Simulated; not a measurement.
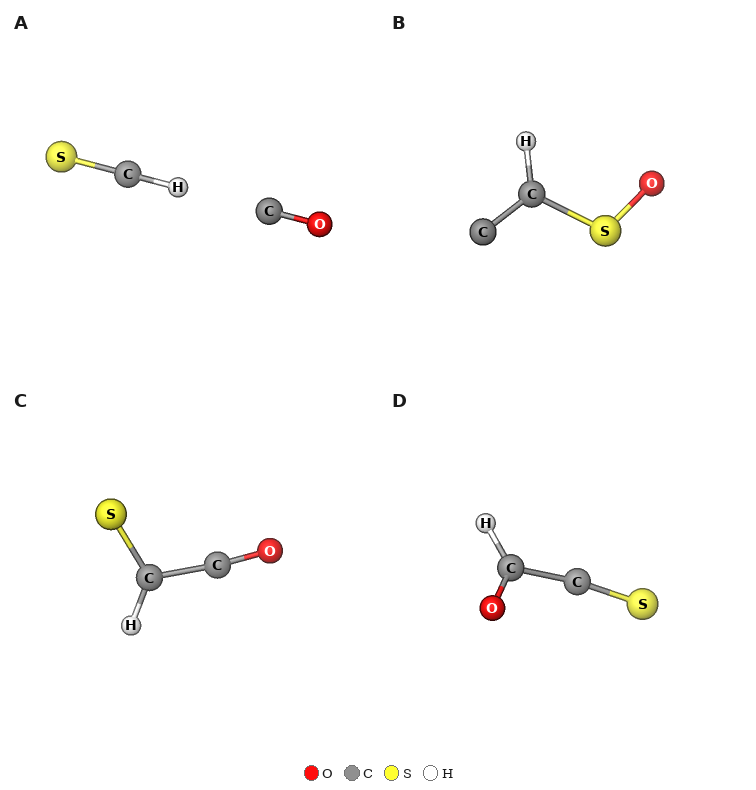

4 stationary structures of one formula. The species has charge +1 and is a spin singlet. Geometries: PBE0-D4/def2-TZVP. Electronic energies: B3LYP-D4/def2-TZVPP, without zero-point energy. No frequency run is at hand to confirm each as a minimum.

Rank them by energy, lowest first.

C is lowest (Cs); A lies 15.5 kJ/mol above it (C∞v), D lies 47.3 kJ/mol above it (Cs), B lies 416.6 kJ/mol above it (Cs).

Timing: 4 timed runs behind this (B3LYP-D4/def2-TZVPP; inputs of 5 atoms) took 1.6 to 1.9 s of wall time each, on 2 threads of Arm Neoverse V1. The hosts were shared, and the program was a development build.
